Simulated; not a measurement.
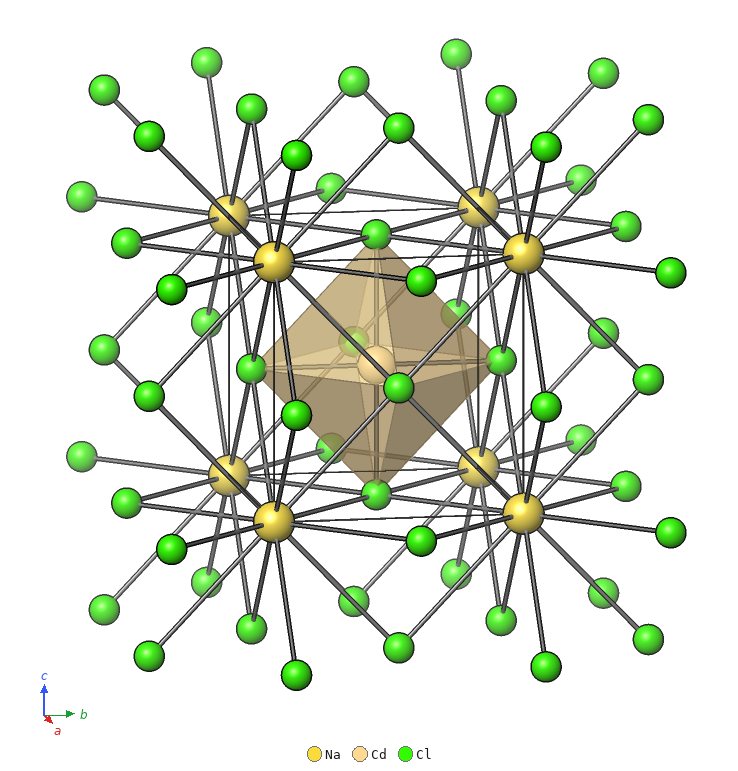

Polyhedral drawing of the structure, looking slightly off an axis. The wireframe shows the conventional unit cell. A few atoms beyond the faces are included.

NaCdCl3, space group P4/mmm (No. 123), a = 5.038 Å, b = 5.038 Å, c = 5.255 Å, α = 90.00°, β = 90.00°, γ = 90.00°. The initial geometry was a structure type filled with these elements by a generator (whether the compound takes this form wasn't checked). The cell was then strained or its atoms displaced on purpose. It was run through an electronic-structure code as a DFT input.

This one geometry was computed with an electronic-structure code (DFT, plane waves, PAW) at three levels of theory: r2SCAN, HSE06 and PBE. It was relaxed with r2SCAN and then strained.

### How does the band gap change with the level of theory?

PBE: a gap of 1.84 eV, indirect; r2SCAN: a gap of 2.55 eV, indirect; HSE06: a gap of 3.22 eV, indirect.

### Collect the results in a table.

| level | cutoff (eV) | k-mesh of the run's cell | gap (eV) | pressure (GPa) |
| --- | --- | --- | --- | --- |
| r2SCAN | 500 | 6×6×6 | 2.55 | 1.4 |
| HSE06 | 420 | 4×4×4 | 3.22 | 1.7 |
| PBE | 420 | 6×6×6 | 1.84 | 2.4 |

Gaps are taken on the k-mesh, the band path or extra points of each run.

Wall times with 5 atoms in the input: PBE single point, 5.3 s; r2SCAN single point, 13 s; HSE06 single point, 79 s. They ran on 2 threads (processor not recorded). Launch command: `dft run input.yaml --threads 2 --pin off --max-ram 2211MiB --backend cpu --events-out ev --progress --plain --runs-dir out`. This isn't a like-for-like benchmark. The program was a development build.
